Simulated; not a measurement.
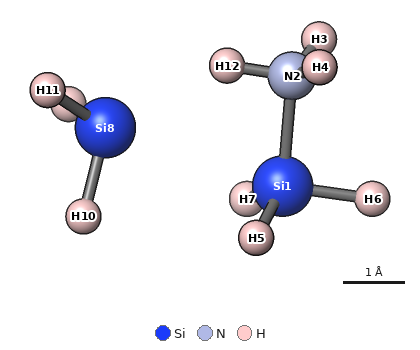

Figure 1. The starting structure (ball-and-stick view, seen at a tilt; atoms are numbered from 1 in the order of the input).

## Molecular dynamics of Si₂NH₉ (part 1 of 4)

- system: Si₂NH₉
- method: RKS PBE0/6-31G*

It belongs to a series of runs on one base structure; here: dynamics from the highest image of the converged band. Figures and captions count atoms from 1; the log counts them from 0 in places.

The input
```yaml
crystal:
  periodic: [false, false, false]
  atoms:
    - { symbol: Si, position_ang: [0.088169, 0.105934, 0.09346] }
    - { symbol: "N", position_ang: [-0.161679, 0.131908, 1.974415] }
    - { symbol: H, position_ang: [-1.136895, 0.049731, 2.274887] }
    - { symbol: H, position_ang: [0.26523, 0.939166, 2.437435] }
    - { symbol: H, position_ang: [1.469699, 0.45565, -0.286449] }
    - { symbol: H, position_ang: [-0.751241, 1.32708, -0.15844] }
    - { symbol: H, position_ang: [-0.585996, -1.012453, -0.594907] }
    - { symbol: Si, position_ang: [1.537313, -2.43586, 1.084967] }
    - { symbol: H, position_ang: [0.695492, -3.683636, 0.958424] }
    - { symbol: H, position_ang: [2.257601, -2.414353, -0.243865] }
    - { symbol: H, position_ang: [2.630741, -2.875053, 2.028786] }
    - { symbol: H, position_ang: [0.402762, -0.776913, 2.153988] }
basis:
  gaussian: { orbitals: "6-31G*" }
hamiltonian:
  xc: pbe0
md:
  timestep: 0.5
  n_steps: 200
  ensemble: nve
  temperature: 300.0
  initial_velocities: maxwell_boltzmann
  seed: 2098
```

Launched with:
```bash
dft run input.yaml --threads 1 --pin off --max-ram 2048MiB --backend cpu --events-out ev --progress --plain --runs-dir out
```

Log
```
Engine: dft, aarch64-unknown-linux-gnu
Functional definition: PBE0
  parameter a = 0.25
  parameter kappa = 0.804
  parameter beta = 0.06672455060314922
  exchange = (1 - a)*pbe_x(kappa = kappa, mu = beta*pi^2/3) + a*exact_x
  correlation = pbe_c(beta = beta)
815 factors; integrals over basis functions are off by at most 6.4e-4 eV
mean field evaluation 1: about -17377.1422 eV, gradient 3.6e1 eV
mean field evaluation 2: about -17376.5152 eV, gradient 4.1e1 eV
mean field evaluation 4: about -17379.9431 eV, gradient 9.3e-1 eV
mean field evaluation 8: about -17379.9632 eV, gradient 9.9e-3 eV
mean field -17379.96317115 eV, -638.7018659775 hartree, gradient 2.0e-5 eV, S^2 0.000000; 0 other end points of the search recorded, 0 dependent functions left out
the calculation of the forces begins
reference -17379.96320171 eV, -638.7018671005 hartree; 22, 22 occupied and 49, 49 virtual orbitals, 815 factors
md step     0: t =     0.00 fs  T =   300.0 K  F+E_penalty+E_count = -17379.96317115 eV  E_kin = 0.387780 eV  conserved = -17379.57539115 eV  (24 SCF iters)
these checks for a lower state are left out or cut short: starts, cluster_reference, orbital_swaps, neighbouring_geometries, increment
815 factors; integrals over basis functions are off by at most 6.4e-4 eV
mean field evaluation 16: about -17379.9374 eV, gradient 2.4e-3 eV
mean field -17379.95388144 eV, -638.7015245871 hartree, gradient 7.9e-5 eV, S^2 0.000000; 0 other end points of the search recorded, 0 dependent functions left out
the calculation of the forces begins
reference -17379.95391204 eV, -638.7015257117 hartree; 22, 22 occupied and 49, 49 virtual orbitals, 815 factors
md step     1: t =     0.50 fs  T =   292.9 K  F+E_penalty+E_count = -17379.95388144 eV  E_kin = 0.378631 eV  conserved = -17379.57525074 eV  (25 SCF iters)
[... from here on the SCF iterations and repeated set-up lines of each step are left out, up to the last step ...]
md step     2: t =     1.00 fs  T =   273.0 K  F+E_penalty+E_count = -17379.92776898 eV  E_kin = 0.352843 eV  conserved = -17379.57492601 eV  (24 SCF iters)
md step     3: t =     1.50 fs  T =   244.0 K  F+E_penalty+E_count = -17379.88986969 eV  E_kin = 0.315376 eV  conserved = -17379.57449325 eV  (25 SCF iters)
md step     4: t =     2.00 fs  T =   211.1 K  F+E_penalty+E_count = -17379.84696659 eV  E_kin = 0.272925 eV  conserved = -17379.57404162 eV  (23 SCF iters)
md step     5: t =     2.50 fs  T =   179.9 K  F+E_penalty+E_count = -17379.80616874 eV  E_kin = 0.232512 eV  conserved = -17379.57365715 eV  (22 SCF iters)
md step     6: t =     3.00 fs  T =   154.8 K  F+E_penalty+E_count = -17379.77353815 eV  E_kin = 0.200130 eV  conserved = -17379.57340830 eV  (21 SCF iters)
md step     7: t =     3.50 fs  T =   139.0 K  F+E_penalty+E_count = -17379.75301085 eV  E_kin = 0.179680 eV  conserved = -17379.57333082 eV  (21 SCF iters)
md step     8: t =     4.00 fs  T =   133.4 K  F+E_penalty+E_count = -17379.74583507 eV  E_kin = 0.172416 eV  conserved = -17379.57341956 eV  (21 SCF iters)
md step     9: t =     4.50 fs  T =   137.0 K  F+E_penalty+E_count = -17379.75065264 eV  E_kin = 0.177022 eV  conserved = -17379.57363049 eV  (21 SCF iters)
md step    10: t =     5.00 fs  T =   147.2 K  F+E_penalty+E_count = -17379.76418088 eV  E_kin = 0.190284 eV  conserved = -17379.57389680 eV  (22 SCF iters)
md step    11: t =     5.50 fs  T =   161.0 K  F+E_penalty+E_count = -17379.78224178 eV  E_kin = 0.208087 eV  conserved = -17379.57415434 eV  (22 SCF iters)
md step    12: t =     6.00 fs  T =   175.1 K  F+E_penalty+E_count = -17379.80074630 eV  E_kin = 0.226379 eV  conserved = -17379.57436704 eV  (22 SCF iters)
md step    13: t =     6.50 fs  T =   187.0 K  F+E_penalty+E_count = -17379.81626978 eV  E_kin = 0.241737 eV  conserved = -17379.57453235 eV  (23 SCF iters)
md step    14: t =     7.00 fs  T =   194.5 K  F+E_penalty+E_count = -17379.82611540 eV  E_kin = 0.251447 eV  conserved = -17379.57466815 eV  (23 SCF iters)
md step    15: t =     7.50 fs  T =   196.0 K  F+E_penalty+E_count = -17379.82809207 eV  E_kin = 0.253311 eV  conserved = -17379.57478143 eV  (25 SCF iters)
md step    16: t =     8.00 fs  T =   190.0 K  F+E_penalty+E_count = -17379.82045136 eV  E_kin = 0.245605 eV  conserved = -17379.57484661 eV  (24 SCF iters)
md step    17: t =     8.50 fs  T =   176.0 K  F+E_penalty+E_count = -17379.80229215 eV  E_kin = 0.227480 eV  conserved = -17379.57481190 eV  (25 SCF iters)
md step    18: t =     9.00 fs  T =   154.5 K  F+E_penalty+E_count = -17379.77433461 eV  E_kin = 0.199704 eV  conserved = -17379.57463105 eV  (25 SCF iters)
md step    19: t =     9.50 fs  T =   127.9 K  F+E_penalty+E_count = -17379.73959002 eV  E_kin = 0.165290 eV  conserved = -17379.57429976 eV  (22 SCF iters)
md step    20: t =    10.00 fs  T =   100.2 K  F+E_penalty+E_count = -17379.70338161 eV  E_kin = 0.129507 eV  conserved = -17379.57387455 eV  (24 SCF iters)
md step    21: t =    10.50 fs  T =    76.6 K  F+E_penalty+E_count = -17379.67244032 eV  E_kin = 0.098978 eV  conserved = -17379.57346228 eV  (22 SCF iters)
md step    22: t =    11.00 fs  T =    61.9 K  F+E_penalty+E_count = -17379.65324334 eV  E_kin = 0.080060 eV  conserved = -17379.57318322 eV  (23 SCF iters)
md step    23: t =    11.50 fs  T =    59.6 K  F+E_penalty+E_count = -17379.65015886 eV  E_kin = 0.077034 eV  conserved = -17379.57312450 eV  (22 SCF iters)
md step    24: t =    12.00 fs  T =    70.2 K  F+E_penalty+E_count = -17379.66410471 eV  E_kin = 0.090799 eV  conserved = -17379.57330537 eV  (22 SCF iters)
md step    25: t =    12.50 fs  T =    91.7 K  F+E_penalty+E_count = -17379.69224020 eV  E_kin = 0.118568 eV  conserved = -17379.57367256 eV  (23 SCF iters)
md step    26: t =    13.00 fs  T =   119.6 K  F+E_penalty+E_count = -17379.72876989 eV  E_kin = 0.154644 eV  conserved = -17379.57412574 eV  (23 SCF iters)
md step    27: t =    13.50 fs  T =   148.5 K  F+E_penalty+E_count = -17379.76649752 eV  E_kin = 0.191944 eV  conserved = -17379.57455335 eV  (23 SCF iters)
md step    28: t =    14.00 fs  T =   173.1 K  F+E_penalty+E_count = -17379.79857264 eV  E_kin = 0.223708 eV  conserved = -17379.57486511 eV  (25 SCF iters)
md step    29: t =    14.50 fs  T =   189.5 K  F+E_penalty+E_count = -17379.81993092 eV  E_kin = 0.244920 eV  conserved = -17379.57501092 eV  (24 SCF iters)
md step    30: t =    15.00 fs  T =   195.8 K  F+E_penalty+E_count = -17379.82812738 eV  E_kin = 0.253144 eV  conserved = -17379.57498355 eV  (24 SCF iters)
md step    31: t =    15.50 fs  T =   192.4 K  F+E_penalty+E_count = -17379.82346812 eV  E_kin = 0.248651 eV  conserved = -17379.57481743 eV  (25 SCF iters)
md step    32: t =    16.00 fs  T =   181.0 K  F+E_penalty+E_count = -17379.80848831 eV  E_kin = 0.233915 eV  conserved = -17379.57457363 eV  (22 SCF iters)
md step    33: t =    16.50 fs  T =   164.5 K  F+E_penalty+E_count = -17379.78700611 eV  E_kin = 0.212691 eV  conserved = -17379.57431496 eV  (23 SCF iters)
md step    34: t =    17.00 fs  T =   146.3 K  F+E_penalty+E_count = -17379.76312729 eV  E_kin = 0.189043 eV  conserved = -17379.57408422 eV  (22 SCF iters)
md step    35: t =    17.50 fs  T =   128.9 K  F+E_penalty+E_count = -17379.74055701 eV  E_kin = 0.166663 eV  conserved = -17379.57389384 eV  (22 SCF iters)
md step    36: t =    18.00 fs  T =   115.0 K  F+E_penalty+E_count = -17379.72236002 eV  E_kin = 0.148619 eV  conserved = -17379.57374106 eV  (21 SCF iters)
md step    37: t =    18.50 fs  T =   106.3 K  F+E_penalty+E_count = -17379.71098175 eV  E_kin = 0.137356 eV  conserved = -17379.57362560 eV  (22 SCF iters)
md step    38: t =    19.00 fs  T =   104.2 K  F+E_penalty+E_count = -17379.70822982 eV  E_kin = 0.134665 eV  conserved = -17379.57356458 eV  (22 SCF iters)
md step    39: t =    19.50 fs  T =   109.4 K  F+E_penalty+E_count = -17379.71502472 eV  E_kin = 0.141440 eV  conserved = -17379.57358481 eV  (21 SCF iters)
md step    40: t =    20.00 fs  T =   121.7 K  F+E_penalty+E_count = -17379.73100606 eV  E_kin = 0.157299 eV  conserved = -17379.57370699 eV  (22 SCF iters)
md step    41: t =    20.50 fs  T =   139.5 K  F+E_penalty+E_count = -17379.75423328 eV  E_kin = 0.180304 eV  conserved = -17379.57392943 eV  (22 SCF iters)
md step    42: t =    21.00 fs  T =   160.1 K  F+E_penalty+E_count = -17379.78121168 eV  E_kin = 0.206987 eV  conserved = -17379.57422461 eV  (25 SCF iters)
md step    43: t =    21.50 fs  T =   180.1 K  F+E_penalty+E_count = -17379.80732495 eV  E_kin = 0.232782 eV  conserved = -17379.57454292 eV  (22 SCF iters)
md step    44: t =    22.00 fs  T =   195.6 K  F+E_penalty+E_count = -17379.82761821 eV  E_kin = 0.252796 eV  conserved = -17379.57482195 eV  (23 SCF iters)
md step    45: t =    22.50 fs  T =   203.3 K  F+E_penalty+E_count = -17379.83778677 eV  E_kin = 0.262789 eV  conserved = -17379.57499728 eV  (24 SCF iters)
md step    46: t =    23.00 fs  T =   201.3 K  F+E_penalty+E_count = -17379.83519332 eV  E_kin = 0.260178 eV  conserved = -17379.57501501 eV  (25 SCF iters)
md step    47: t =    23.50 fs  T =   189.4 K  F+E_penalty+E_count = -17379.81971158 eV  E_kin = 0.244865 eV  conserved = -17379.57484617 eV  (24 SCF iters)
md step    48: t =    24.00 fs  T =   169.9 K  F+E_penalty+E_count = -17379.79415505 eV  E_kin = 0.219652 eV  conserved = -17379.57450332 eV  (25 SCF iters)
md step    49: t =    24.50 fs  T =   147.0 K  F+E_penalty+E_count = -17379.76402846 eV  E_kin = 0.189973 eV  conserved = -17379.57405513 eV  (23 SCF iters)
md step    50: t =    25.00 fs  T =   126.0 K  F+E_penalty+E_count = -17379.73642415 eV  E_kin = 0.162804 eV  conserved = -17379.57361969 eV  (23 SCF iters)
md step    51: t =    25.50 fs  T =   112.1 K  F+E_penalty+E_count = -17379.71818576 eV  E_kin = 0.144858 eV  conserved = -17379.57332792 eV  (23 SCF iters)
md step    52: t =    26.00 fs  T =   108.8 K  F+E_penalty+E_count = -17379.71388982 eV  E_kin = 0.140619 eV  conserved = -17379.57327095 eV  (23 SCF iters)
md step    53: t =    26.50 fs  T =   116.8 K  F+E_penalty+E_count = -17379.72445881 eV  E_kin = 0.151004 eV  conserved = -17379.57345527 eV  (23 SCF iters)
md step    54: t =    27.00 fs  T =   134.0 K  F+E_penalty+E_count = -17379.74706249 eV  E_kin = 0.173263 eV  conserved = -17379.57379904 eV  (23 SCF iters)
md step    55: t =    27.50 fs  T =   156.4 K  F+E_penalty+E_count = -17379.77635502 eV  E_kin = 0.202181 eV  conserved = -17379.57417361 eV  (25 SCF iters)
md step    56: t =    28.00 fs  T =   179.5 K  F+E_penalty+E_count = -17379.80643357 eV  E_kin = 0.231970 eV  conserved = -17379.57446327 eV  (25 SCF iters)
md step    57: t =    28.50 fs  T =   199.6 K  F+E_penalty+E_count = -17379.83262878 eV  E_kin = 0.258021 eV  conserved = -17379.57460738 eV  (24 SCF iters)
md step    58: t =    29.00 fs  T =   215.0 K  F+E_penalty+E_count = -17379.85246982 eV  E_kin = 0.277858 eV  conserved = -17379.57461199 eV  (25 SCF iters)
md step    59: t =    29.50 fs  T =   225.2 K  F+E_penalty+E_count = -17379.86564447 eV  E_kin = 0.291114 eV  conserved = -17379.57453029 eV  (24 SCF iters)
md step    60: t =    30.00 fs  T =   231.2 K  F+E_penalty+E_count = -17379.87321824 eV  E_kin = 0.298786 eV  conserved = -17379.57443206 eV  (25 SCF iters)
md step    61: t =    30.50 fs  T =   233.8 K  F+E_penalty+E_count = -17379.87658836 eV  E_kin = 0.302218 eV  conserved = -17379.57437045 eV  (25 SCF iters)
md step    62: t =    31.00 fs  T =   233.9 K  F+E_penalty+E_count = -17379.87666810 eV  E_kin = 0.302306 eV  conserved = -17379.57436228 eV  (25 SCF iters)
md step    63: t =    31.50 fs  T =   231.5 K  F+E_penalty+E_count = -17379.87362055 eV  E_kin = 0.299236 eV  conserved = -17379.57438456 eV  (23 SCF iters)
md step    64: t =    32.00 fs  T =   226.5 K  F+E_penalty+E_count = -17379.86719289 eV  E_kin = 0.292803 eV  conserved = -17379.57439021 eV  (25 SCF iters)
md step    65: t =    32.50 fs  T =   219.0 K  F+E_penalty+E_count = -17379.85742276 eV  E_kin = 0.283090 eV  conserved = -17379.57433290 eV  (25 SCF iters)
md step    66: t =    33.00 fs  T =   209.8 K  F+E_penalty+E_count = -17379.84533305 eV  E_kin = 0.271142 eV  conserved = -17379.57419081 eV  (25 SCF iters)
md step    67: t =    33.50 fs  T =   200.6 K  F+E_penalty+E_count = -17379.83324289 eV  E_kin = 0.259261 eV  conserved = -17379.57398235 eV  (23 SCF iters)
md step    68: t =    34.00 fs  T =   194.0 K  F+E_penalty+E_count = -17379.82446728 eV  E_kin = 0.250703 eV  conserved = -17379.57376474 eV  (23 SCF iters)
md step    69: t =    34.50 fs  T =   192.5 K  F+E_penalty+E_count = -17379.82241898 eV  E_kin = 0.248801 eV  conserved = -17379.57361825 eV  (22 SCF iters)
md step    70: t =    35.00 fs  T =   197.9 K  F+E_penalty+E_count = -17379.82937380 eV  E_kin = 0.255759 eV  conserved = -17379.57361530 eV  (21 SCF iters)
md step    71: t =    35.50 fs  T =   210.1 K  F+E_penalty+E_count = -17379.84537079 eV  E_kin = 0.271585 eV  conserved = -17379.57378613 eV  (24 SCF iters)
md step    72: t =    36.00 fs  T =   227.2 K  F+E_penalty+E_count = -17379.86775514 eV  E_kin = 0.293654 eV  conserved = -17379.57410136 eV  (24 SCF iters)
md step    73: t =    36.50 fs  T =   245.4 K  F+E_penalty+E_count = -17379.89164764 eV  E_kin = 0.317171 eV  conserved = -17379.57447708 eV  (23 SCF iters)
md step    74: t =    37.00 fs  T =   260.3 K  F+E_penalty+E_count = -17379.91124653 eV  E_kin = 0.336442 eV  conserved = -17379.57480480 eV  (25 SCF iters)
md step    75: t =    37.50 fs  T =   268.1 K  F+E_penalty+E_count = -17379.92151399 eV  E_kin = 0.346527 eV  conserved = -17379.57498740 eV  (24 SCF iters)
md step    76: t =    38.00 fs  T =   266.7 K  F+E_penalty+E_count = -17379.91968409 eV  E_kin = 0.344715 eV  conserved = -17379.57496918 eV  (24 SCF iters)
md step    77: t =    38.50 fs  T =   256.4 K  F+E_penalty+E_count = -17379.90612690 eV  E_kin = 0.331376 eV  conserved = -17379.57475053 eV  (25 SCF iters)
md step    78: t =    39.00 fs  T =   239.8 K  F+E_penalty+E_count = -17379.88431963 eV  E_kin = 0.309928 eV  conserved = -17379.57439211 eV  (25 SCF iters)
md step    79: t =    39.50 fs  T =   221.2 K  F+E_penalty+E_count = -17379.85988670 eV  E_kin = 0.285886 eV  conserved = -17379.57400070 eV  (23 SCF iters)
md step    80: t =    40.00 fs  T =   205.2 K  F+E_penalty+E_count = -17379.83892979 eV  E_kin = 0.265232 eV  conserved = -17379.57369825 eV  (23 SCF iters)
md step    81: t =    40.50 fs  T =   195.4 K  F+E_penalty+E_count = -17379.82614372 eV  E_kin = 0.252567 eV  conserved = -17379.57357678 eV  (23 SCF iters)
md step    82: t =    41.00 fs  T =   193.2 K  F+E_penalty+E_count = -17379.82341156 eV  E_kin = 0.249753 eV  conserved = -17379.57365825 eV  (23 SCF iters)
md step    83: t =    41.50 fs  T =   197.7 K  F+E_penalty+E_count = -17379.82947745 eV  E_kin = 0.255594 eV  conserved = -17379.57388313 eV  (24 SCF iters)
md step    84: t =    42.00 fs  T =   206.3 K  F+E_penalty+E_count = -17379.84084533 eV  E_kin = 0.266704 eV  conserved = -17379.57414140 eV  (25 SCF iters)
md step    85: t =    42.50 fs  T =   215.9 K  F+E_penalty+E_count = -17379.85345329 eV  E_kin = 0.279128 eV  conserved = -17379.57432545 eV  (25 SCF iters)
md step    86: t =    43.00 fs  T =   224.3 K  F+E_penalty+E_count = -17379.86432522 eV  E_kin = 0.289949 eV  conserved = -17379.57437630 eV  (25 SCF iters)
md step    87: t =    43.50 fs  T =   230.7 K  F+E_penalty+E_count = -17379.87248609 eV  E_kin = 0.298182 eV  conserved = -17379.57430443 eV  (24 SCF iters)
md step    88: t =    44.00 fs  T =   235.7 K  F+E_penalty+E_count = -17379.87883820 eV  E_kin = 0.304664 eV  conserved = -17379.57417412 eV  (25 SCF iters)
md step    89: t =    44.50 fs  T =   240.7 K  F+E_penalty+E_count = -17379.88520559 eV  E_kin = 0.311139 eV  conserved = -17379.57406691 eV  (22 SCF iters)
md step    90: t =    45.00 fs  T =   246.8 K  F+E_penalty+E_count = -17379.89309854 eV  E_kin = 0.319056 eV  conserved = -17379.57404274 eV  (23 SCF iters)
md step    91: t =    45.50 fs  T =   254.3 K  F+E_penalty+E_count = -17379.90280921 eV  E_kin = 0.328696 eV  conserved = -17379.57411325 eV  (23 SCF iters)
md step    92: t =    46.00 fs  T =   262.2 K  F+E_penalty+E_count = -17379.91322460 eV  E_kin = 0.338981 eV  conserved = -17379.57424367 eV  (23 SCF iters)
md step    93: t =    46.50 fs  T =   269.2 K  F+E_penalty+E_count = -17379.92234443 eV  E_kin = 0.347969 eV  conserved = -17379.57437558 eV  (25 SCF iters)
md step    94: t =    47.00 fs  T =   273.7 K  F+E_penalty+E_count = -17379.92818506 eV  E_kin = 0.353734 eV  conserved = -17379.57445075 eV  (25 SCF iters)
md step    95: t =    47.50 fs  T =   274.8 K  F+E_penalty+E_count = -17379.92968260 eV  E_kin = 0.355254 eV  conserved = -17379.57442886 eV  (24 SCF iters)
md step    96: t =    48.00 fs  T =   273.1 K  F+E_penalty+E_count = -17379.92730693 eV  E_kin = 0.353008 eV  conserved = -17379.57429886 eV  (25 SCF iters)
md step    97: t =    48.50 fs  T =   270.1 K  F+E_penalty+E_count = -17379.92321748 eV  E_kin = 0.349135 eV  conserved = -17379.57408276 eV  (23 SCF iters)
md step    98: t =    49.00 fs  T =   268.5 K  F+E_penalty+E_count = -17379.92087558 eV  E_kin = 0.347035 eV  conserved = -17379.57384047 eV  (22 SCF iters)
md step    99: t =    49.50 fs  T =   271.1 K  F+E_penalty+E_count = -17379.92408911 eV  E_kin = 0.350432 eV  conserved = -17379.57365729 eV  (23 SCF iters)
md step   100: t =    50.00 fs  T =   280.1 K  F+E_penalty+E_count = -17379.93568013 eV  E_kin = 0.362063 eV  conserved = -17379.57361677 eV  (23 SCF iters)
md step   101: t =    50.50 fs  T =   295.9 K  F+E_penalty+E_count = -17379.95623443 eV  E_kin = 0.382477 eV  conserved = -17379.57375729 eV  (23 SCF iters)
md step   102: t =    51.00 fs  T =   316.8 K  F+E_penalty+E_count = -17379.98356043 eV  E_kin = 0.409517 eV  conserved = -17379.57404334 eV  (22 SCF iters)
md step   103: t =    51.50 fs  T =   339.5 K  F+E_penalty+E_count = -17380.01325754 eV  E_kin = 0.438881 eV  conserved = -17379.57437681 eV  (25 SCF iters)
md step   104: t =    52.00 fs  T =   360.2 K  F+E_penalty+E_count = -17380.04022662 eV  E_kin = 0.465585 eV  conserved = -17379.57464198 eV  (23 SCF iters)
md step   105: t =    52.50 fs  T =   375.7 K  F+E_penalty+E_count = -17380.06043958 eV  E_kin = 0.485681 eV  conserved = -17379.57475824 eV  (25 SCF iters)
md step   106: t =    53.00 fs  T =   384.9 K  F+E_penalty+E_count = -17380.07216890 eV  E_kin = 0.497458 eV  conserved = -17379.57471049 eV  (24 SCF iters)
```

The PBE0/6-31G* dynamics run behind this (12 atoms in its input) took 10 min (wall time) on one thread of Arm Neoverse V2, with a peak memory of 0.14 GiB. The host was shared with other jobs. The program was a development build.
